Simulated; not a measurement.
# 2H-MoTe₂ 3 layers, 3R (AB): how its atoms lie

2H-MoTe₂ 3 layers, 3R (AB); a = 3.505 Å in the plane. This is the relaxed structure, by PBE with D3(BJ) dispersion.

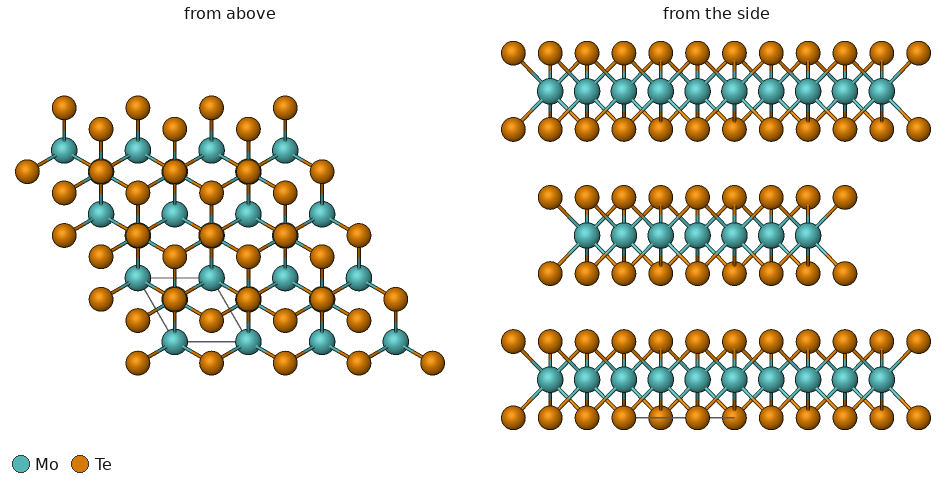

Three layers lie on one another. The gap between them, from the highest nuclei of one to the lowest of the next, measures 3.23 Å, and no bonds cross it. The closest atoms on its two sides are 3.81 Å apart. Each Mo has six Te neighbours, 2.72 Å away, at the corners of a trigonal prism. Seen from above, the lower neighbours of Mo hide right under the upper ones, as in any trigonal prism that stands upright.

The run (cell relaxation, PBE-D3(BJ), Te2Mo, 9 atoms, k-mesh 12×12×1, cutoff 420 eV) took 3.3 min on 8 threads of Intel Xeon at 2.70GHz, shared host.
